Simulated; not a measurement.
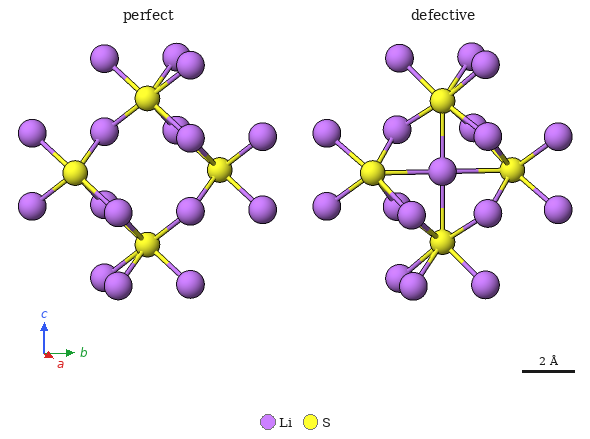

Left: perfect Li2S. Right: the same region with one point defect, after relaxing the atoms in a supercell of 96 sites. A ball-and-stick model of the atoms within 5.4 Å of one point, in a slice 3.4 Å thick across the line of sight, seen slightly off an axis.

All numbers below come from an electronic-structure code, DFT, PBEsol, PAW, plane waves. (plane-wave cutoff 420 eV; k-point mesh 1 × 1 × 1; mesh shifted by (0.25, 0.25, 0.25); collinear spin) Fermi-Dirac smearing of 0.01 eV. The axes drawn are those of the host's conventional cell.

Which defect is it?

An extra lithium atom is put between the host's atoms (an interstitial).

The charge state of the cell is 0.

What does the relaxation do around it?

The Li atom starts with 8 Li at 2.45 Å, 6 S at 2.83 Å around its place and ends with 8 Li at 2.58 to 2.59 Å, 6 S at 2.73 Å. Of the host's atoms, a lithium atom moves furthest from its site, by 0.14 Å. The cell's net moment is 1.00 μB.

Run time: the PBEsol relaxation behind this (97 atoms in its input) took 4 s of wall time on one NVIDIA GB200 GPU, with 8 threads of Arm Neoverse V2. The machine was shared with other jobs. The program was a development build.
